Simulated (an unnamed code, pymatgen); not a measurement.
# Powder indexing, worked

Radiation: neutrons of λ = 1.909 Å. One phase. It contains La and Ca. Its calculated density is 3.03 g/cm³.

Simulated with pymatgen: kinematic powder neutron diffraction, constant wavelength, bound coherent scattering lengths of natural elements, Lorentz factor 1/(sin² θ cos θ), nuclear scattering alone; no thermal factor. In this Laue class inequivalent planes fall at the same angle; a line is named by one strong member, which may differ between radiations. Listed are lines of intensity 2 or more between 0° and 80°.

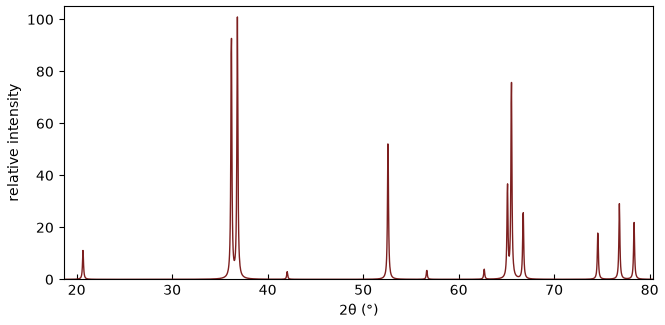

| 2θ (°) | I |
| --- | --- |
| 20.666 | 11.2 |
| 36.200 | 95.8 |
| 36.831 | 100.0 |
| 42.045 | 3.0 |
| 52.601 | 53.8 |
| 56.662 | 3.6 |
| 62.676 | 3.9 |
| 65.110 | 36.0 |
| 65.523 | 76.9 |
| 66.754 | 26.9 |
| 74.575 | 18.5 |
| 76.830 | 29.1 |
| 78.368 | 22.0 |

**Task.** Index the lines, give the cell and say what the absences tell of the space group.

A cell with hexagonal axes accounts for every line: 1/d² = 4(h² + hk + k²)/(3a²) + l²/c². Least squares over the listed lines gives 4/(3a²) = 0.035314 and 1/c² = 0.074223 Å⁻².

| 2θ (°) | 1/d² obs | hkl | 1/d² calc |
| --- | --- | --- | --- |
| 20.666 | 0.03531 | 100 | 0.03531 |
| 36.200 | 0.10594 | 110 | 0.10594 |
| 36.831 | 0.10954 | 011 | 0.10954 |
| 42.045 | 0.14125 | 200 | 0.14126 |
| 52.601 | 0.21548 | 201 | 0.21548 |
| 56.662 | 0.24719 | 210 | 0.24720 |
| 62.676 | 0.29689 | 002 | 0.29689 |
| 65.110 | 0.31783 | 300 | 0.31782 |
| 65.523 | 0.32142 | 121 | 0.32142 |
| 66.754 | 0.33220 | 102 | 0.33221 |
| 74.575 | 0.40284 | 112 | 0.40283 |
| 76.830 | 0.42376 | 220 | 0.42377 |
| 78.368 | 0.43815 | 022 | 0.43815 |

Cell: a = 6.1447 Å, c = 3.6705 Å; volume 120.0 Å³.

In the true structure no condition holds for general hkl: the lattice is primitive. The space group sets no further condition on zones or rows. Absences alone leave P3, P-3, P312, P321, P3m1, P31m, P-31m, P-3m1, P6, P-6, P6/m, P622, P6mm, P-6m2, P-62m and P6/mmm; intensities must choose among them. The listed lines don't settle it: they also obey conditions that the true group lacks (for one, hhl: l=2n), since the lines that break them are weak, overlapped or out of range. Groups such as P31c, P-31c, P6_3mc, P-62c, P6_3/mmc, P6_3, P6_3/m and P6_322, each with conditions of its own, can't be excluded from this list.

The cell's mass is ρV/1.6605 = 219 u, which 1 × Ca2La (219.06 u each) matches.

The pattern was computed from this structure, Ca2La, P-3m1 (no. 164):

```csv
site,atom,x,y,z
1a,La,0,0,0
2d,Ca,2/3,1/3,0.6119
```

A made-up structure: cell and coordinates come from a PBE relaxation of a made-up starting structure.

Run times and hardware (Ca2La), all on 4 threads of Arm Neoverse V2, shared host:

| program | run | level | atoms | k-mesh | cutoff | wall time |
| --- | --- | --- | --- | --- | --- | --- |
| pymatgen | neutron powder pattern | – | – | – | – | 1.1 s |
| unnamed code | cell relaxation | PBE | 3 | 6×6×7 | 420 eV | 8.4 s |

[Logs are printed without paths, hosts, clocks, repeated set-up lines and the standing remarks that a program may print on its own settings, such as how far it seeks lower states.]

[A formula made up here can match a known compound.]
